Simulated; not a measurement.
# States layer by layer in three layers of 1T-ZrS₂

The density of states of three layers of 1T-ZrS₂, projected onto the atoms of each layer (PBE-D3(BJ), 18 × 18 k-points in the plane). Symbols along the top name the layers, the dashed line is the valence edge. The brightest or darkest 1 % of values share one colour.

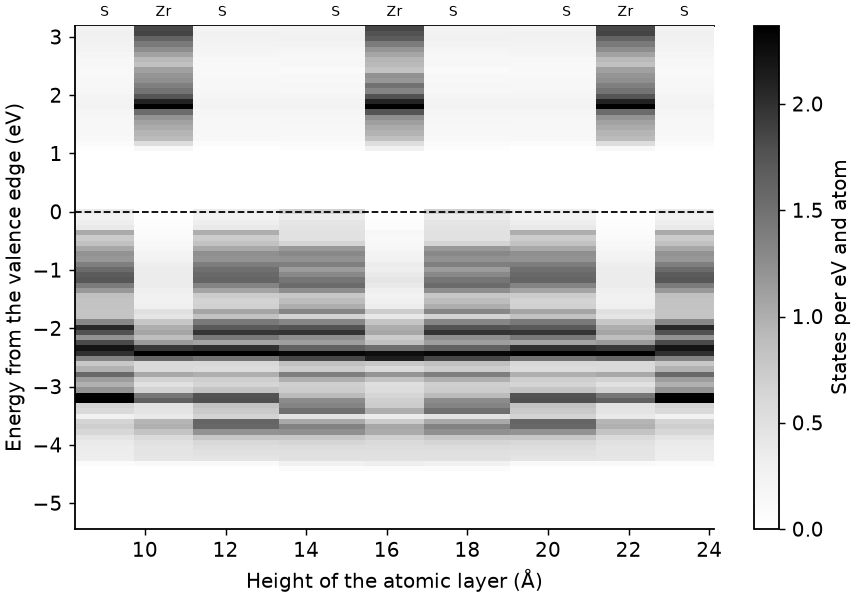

On this mesh of k-points the gap is 0.97 eV, and no layer has states in it. In the top 1 eV of the valence band the S layers at 9.0, 11.9, 20.5 and 23.4 Å have the most states per atom (0.86 per eV), in the lowest 1 eV of the conduction band the Zr layers at 10.5, 16.2 and 21.9 Å (1.12). Only some of the empty bands were computed, so the map stops below the last of them and may lack states near its top.

Measured cost: 24 s on 4 threads of Intel Xeon Platinum 8488C (Sapphire Rapids), shared host (SCF, bands and DOS, PBE-D3(BJ), ZrS2, 9 atoms, k-mesh 18×18×1, cutoff 420 eV).
